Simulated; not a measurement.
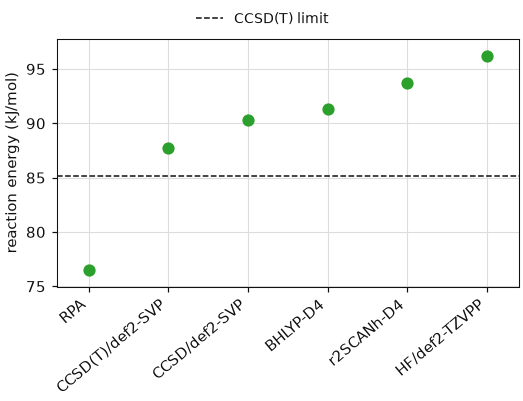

Electronic reaction energy of SiH₄Te ([SiH3][TeH]) + C₂H₇Al (C[CH2][AlH2]) → C₂H₇AlTe ([AlH2][CH2]C[TeH]) + SiH₄ ([SiH4]) (SMILES in brackets) at several levels (functionals in def2-TZVPP unless a basis is named), isolated molecules at PBE0-D4 triple-zeta geometries, minima by their frequencies, no zero-point or thermal terms. The line is frozen-core CCSD(T) at the basis limit (MP2 extrapolated from triple and quadruple zeta, plus CCSD(T) less MP2 in a smaller set). RPA holds a correlation term that converges slowly with the basis, so part of the distance to the limit is basis error. The distance of CCSD(T)/def2-SVP and CCSD/def2-SVP to the limit includes basis error. Core potentials past Kr.

### Which level comes closest to the line (CCSD(T) limit), and which misses most?

Closest CCSD(T)/def2-SVP (87.8 kJ/mol), against 85.1 kJ/mol; farthest HF/def2-TZVPP (96.2 kJ/mol).

### What do zero-point energy and temperature add?

Zero-point change −8.5 kJ/mol; at 298.15 K and 1 bar the CCSD(T) limit plus thermal terms gives an enthalpy of reaction of 77.6 and a free energy of 85.6 kJ/mol (harmonic PBE0-D4 modes, ideal gas).

Caveats: outer-core shells are correlated without core-valence functions, which makes the correlated values less sure; spin-orbit coupling is left out, and with Te it can shift these values; one conformer of each flexible molecule.
